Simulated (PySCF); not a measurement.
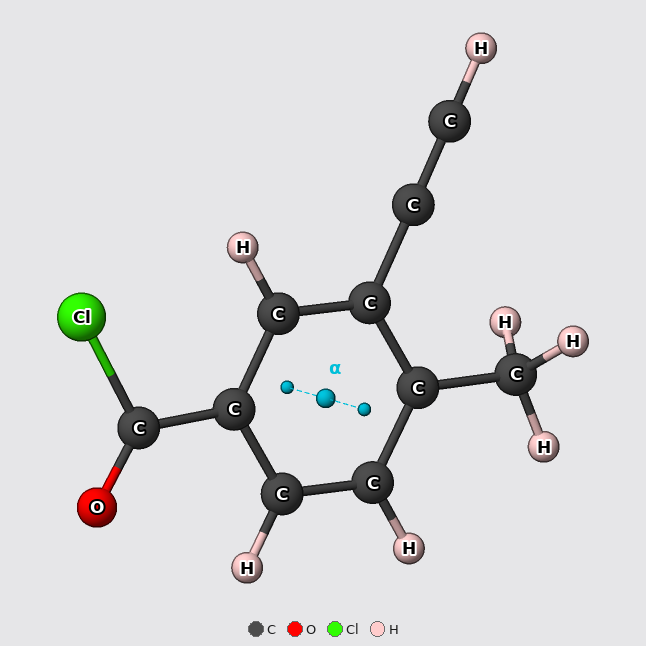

The small points mark where nucleus-independent chemical shifts (NICS) were computed: at the centre of each lettered ring and 1 Å above and below it. The geometry was computed by an optimisation with GFN2-xTB. No frequency run is at hand to confirm it as a minimum. Level of theory: GIAO PBE0/pcSseg-1 NMR shielding, non-relativistic, gas phase (PySCF 2.14.0).

Give NICS(0), NICS(1) and the out-of-plane component NICS(1)zz for each ring (means of the two sides).

```tsv
ring	members	NICS(0)	NICS(1)	NICS(1)zz
α	C6	−8.1	−10.8	−24.7
```

Values in ppm.

Question: What do the values say about the ring currents?

Answer: Ring α: diatropic, as in an aromatic ring. NICS is one index among several.

Cost: the PBE0/pcSseg-1 NMR shielding run behind this (19 atoms in its input) took 64 s of wall time on one thread of Arm Neoverse V2, with a peak memory of 1.2 GiB. The host was shared, so the time is rough.
